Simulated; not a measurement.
# 63SiO₂–21K₂O–16Na₂O (mol %) glass: how the network is joined

A 63SiO₂–21K₂O–16Na₂O (mol %) glass at 2.50 g/cm³. The cell comes from a melt at 4000 K, run with the pair potential of Pedone and co-workers (2006) and cooled to 300 K at 10 K/ps; the structure is a snapshot at 300 K.

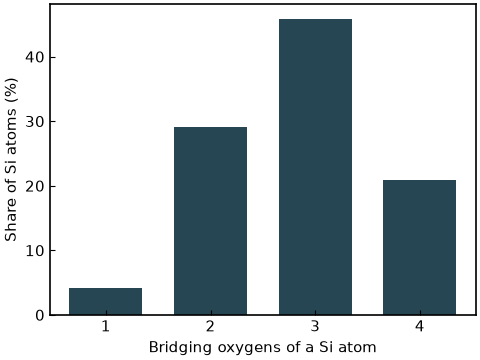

All 24 Si atoms have four oxygen neighbours. Bonds to Na and K aren't counted here. An oxygen bridges where it is bound to two or more Si atoms: 34 of the 62 oxygens do, 28 hang on one such atom. On average a Si atom has 2.83 bridging oxygens. The composition alone fixes this mean: with 62 oxygens for 24 fourfold Si atoms and no oxygen left over, it has to be 8 − 2 × 62/24 = 2.83. The spread about it is the melt's doing. Neighbouring units (each a Si atom with its oxygens) share one corner each, never an edge.

Values given without a source come from calculations.

Measured cost: 19 s on 4 threads of AMD EPYC 7R13 (Zen 3), shared host (SCF, PBE, K8Na6Si12O31, 114 atoms, k-mesh 1×1×1, cutoff 420 eV).
